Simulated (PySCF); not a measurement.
# Ga⁺: atomic calculation

- system: Ga⁺, configuration 1s2 2s2 2p6 3s2 3p6 3d9 4s2 5s1, multiplicity 3.
- method: unrestricted PBE0, aug-cc-pVDZ-DK, spin-free X2C-1e, Gaussian nucleus (PySCF)

Results in brief:

| quantity | value |
| --- | --- |
| outcome | converged |
| total energy | −1942.1375 hartree |
| ⟨S²⟩ | 2.000 |
| ⟨L²⟩ | 6.00 |
| SCF iterations | 7 |
| hardware | 1 CPU thread, shared host |
| CPU time | 4.6 s (integrals apart) |

Remarks:

The driver held the occupations shell by shell, and empty p levels lie below the filled 5s. The script shown fixes the counts by irreducible representation only, so by itself it can fall to another configuration. This is not the ground configuration of the species. To bear in mind: unstable response matrix: no polarizability.

The input:
```python
from pyscf import gto, scf, dft, mp, cc
import basis_set_exchange as bse
mol = gto.M(atom="Ga 0 0 0", charge=1, spin=2, symmetry="D2h",
            basis=gto.basis.parse(bse.get_basis("aug-cc-pVDZ-DK", elements=["Ga"], fmt="nwchem")),
            nucmod="G")
mf = dft.UKS(mol, xc="PBE0").sfx2c1e()
mf.irrep_nelec = {'Ag': (7, 5), 'B1g': (1, 1), 'B2g': (1, 1), 'B3g': (1, 1), 'B1u': (2, 2), 'B2u': (2, 2), 'B3u': (2, 2)}
mf.kernel()
```

The script is an equivalent of what the driver set up; the driver started from orbitals of its own, so the log can be shorter than this script's would be, and it computed the properties (radii, ⟨L²⟩, response) afterwards. It held the occupations shell by shell, which the script's counts by irreducible representation don't always enforce.

Log (extracts):
```
damping factor = 0
level_shift factor = 0
DIIS = <class 'pyscf.scf.diis.CDIIS'>
diis_start_cycle = 1
diis_space = 10
diis_damp = 0
SCF conv_tol = 1e-09
SCF conv_tol_grad = None
number electrons alpha = 16  beta = 14
XC functionals = PBE0
    C. Adamo and V. Barone.,  J. Chem. Phys. 110, 6158 (1999)
    M. Ernzerhof and G. E. Scuseria.,  J. Chem. Phys. 110, 5029 (1999)
cycle= 1 E= -1942.13743041662  delta_E= -0.0027  |g|= 0.00861  |ddm|= 1.23
cycle= 2 E= -1942.13748646902  delta_E= -5.61e-05  |g|= 0.00162  |ddm|= 0.273
cycle= 3 E= -1942.13748942253  delta_E= -2.95e-06  |g|= 0.00027  |ddm|= 0.0451
cycle= 4 E= -1942.13748992719  delta_E= -5.05e-07  |g|= 6.78e-05  |ddm|= 0.0275
cycle= 5 E= -1942.13749001636  delta_E= -8.92e-08  |g|= 4.73e-05  |ddm|= 0.00259
cycle= 6 E= -1942.13749010481  delta_E= -8.84e-08  |g|= 1.42e-06  |ddm|= 0.00507
cycle= 7 E= -1942.13749010483  delta_E= -2e-11  |g|= 7.23e-08  |ddm|= 9.53e-05
converged SCF energy = -1942.13749010483  <S^2> = 2.000091  2S+1 = 3.0000607
```

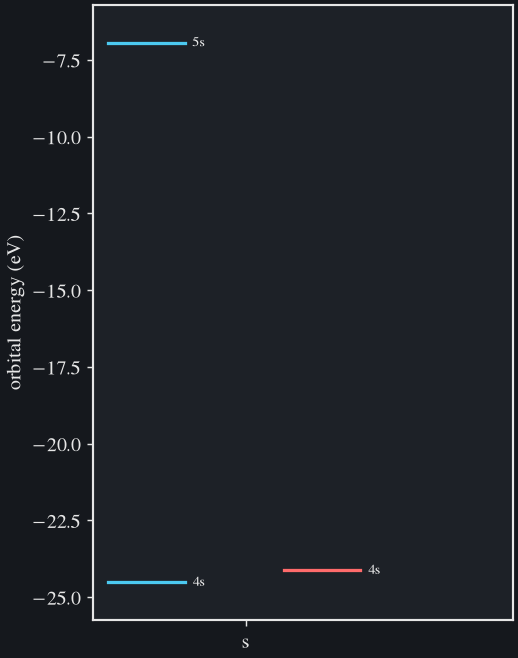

Figure 1. Orbital energies of the mean field, from the top down to −24.5 eV, by angular momentum, α spin at the left of each column and β at the right; ×n counts the orbitals under one label. Empty levels that the record names by l alone aren't drawn. The highest filled orbital is 5s α at −6.94 eV, the lowest empty one d β at −41.4 eV.
